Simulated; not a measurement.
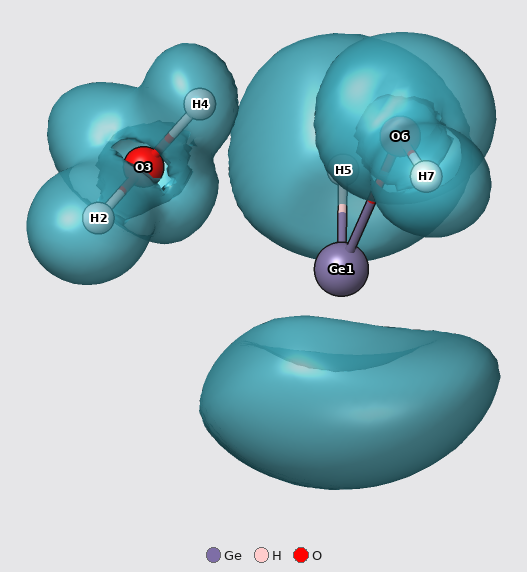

GeH₂O···H₂O. Isosurface of the electron localisation function at 0.75 (cyan), seen from one side. Only the valence region is drawn (cores and ρ < 0.01 e/Å³ removed).

Theory: RKS PBE-D4/def2-TZVP.

The calculation's input:

```
crystal:
  periodic: [false, false, false]
  atoms:
    - { symbol: Ge, position_ang: [-0.855197, 0.252468, 0.312769] }
    - { symbol: H, position_ang: [1.5156, -0.225072, 1.630862] }
    - { symbol: O, position_ang: [2.04749, 0.021924, 0.834697] }
    - { symbol: H, position_ang: [2.079437, -0.801572, 0.310706] }
    - { symbol: H, position_ang: [-0.582472, 1.101034, -1.024089] }
    - { symbol: O, position_ang: [-0.886191, -1.335546, -0.601848] }
    - { symbol: H, position_ang: [-1.126167, -2.054836, 0.009103] }
basis:
  gaussian: { orbitals: def2-TZVP }
hamiltonian:
  xc: pbe
  dispersion: d4
relax:
  f_tol: 0.03
  max_steps: 50
output:
  orbitals: {}
```

Launched as:

```sh
dft run input.yaml --threads 4 --pin off --max-ram 5120MiB --backend cpu --events-out ev --progress --plain --runs-dir out
```

The fields are those of the run's last geometry, not of the input's.

### Where are the electrons localised?

The ELF exceeds this value in one region around a hydrogen nucleus, one lobe on Ge, pointing away from the bonds (lone pairs) and two joined regions spread over several atoms (H, O), in which their bonds and any lone pairs are merged.

Values along some short contacts:
Ge1···O3 (2.31 Å): the ELF peaks at about 0.90 in the valence shell of O, 0.6 Å from its nucleus, and is about 0.25 at the midpoint. Ge–O (1.88 Å): the ELF peaks at about 0.85 in the valence shell of O, 0.6 Å from its nucleus, and is about 0.35 at the midpoint.

The PBE-D4/def2-TZVP relaxation behind this (7 atoms in its input) took 3.8 s of wall time on 4 threads of AMD EPYC 9R45 (Zen 5), with a peak memory of 0.24 GiB. The host was shared, so the time is rough. The program was a development build.
